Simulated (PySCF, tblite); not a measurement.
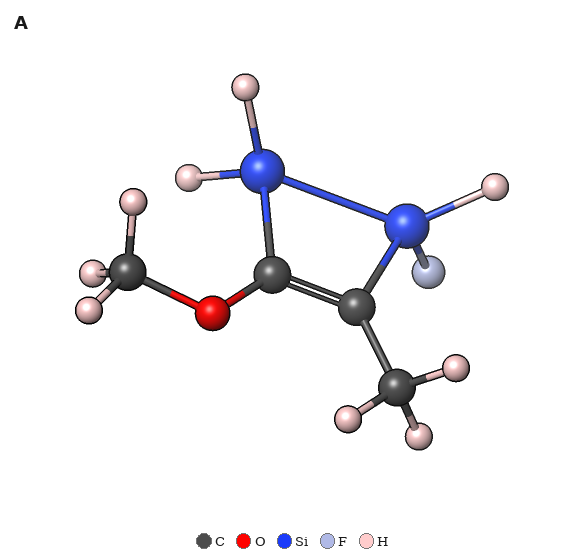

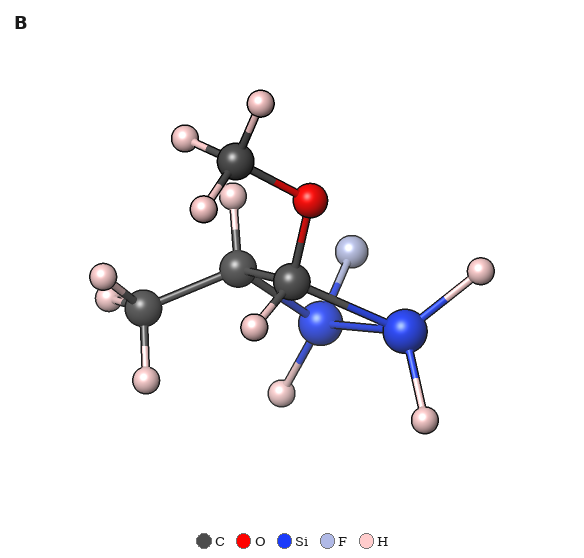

Two related species, optimised with GFN2-xTB; properties computed with PySCF 2.14.0. Both: charge 0, singlet.

### What are A and B?

A is C4H9FOSi2 (COC1=C(C)[Si@@H](F)[SiH2]1), B is C4H11FOSi2 (CO[C@@H]1[SiH2][Si@H](F)[C@H]1C).

Compare them. With PBE0/pcSseg-1: dipole moment (D), HOMO–LUMO gap (eV), HOMO energy (Kohn–Sham orbital) (eV), shielding of O (ppm), Hirshfeld charge of O (e), IAO charge of O (e). With GFN2-xTB: mean O–C length (Å).

```
                            quantity      A      B
                   dipole moment (D)   2.52   2.35
                  HOMO–LUMO gap (eV)   6.53   6.36
HOMO energy (Kohn–Sham orbital) (eV)  −6.83  −7.24
                shielding of O (ppm)  194.3  287.1
           Hirshfeld charge of O (e)  −0.10  −0.15
                 IAO charge of O (e)  −0.32  −0.39
                 mean O–C length (Å)  1.381  1.410
```

Each is one conformer, and GFN2-xTB frequency runs at these geometries show minima.

The geometry is semi-empirical. Around Si such bond lengths and angles can be off by a tenth of an ångström or more and by several degrees, and values that hang on the shape move with them.

Wall-clock times with 17 to 19 atoms in the input: PBE0/pcSseg-1 NMR shielding in PySCF (2 runs), 57 to 78 s each. They ran on one thread of Arm Neoverse N1. The times give a sense of scale. The hosts were shared, so the times are rough.
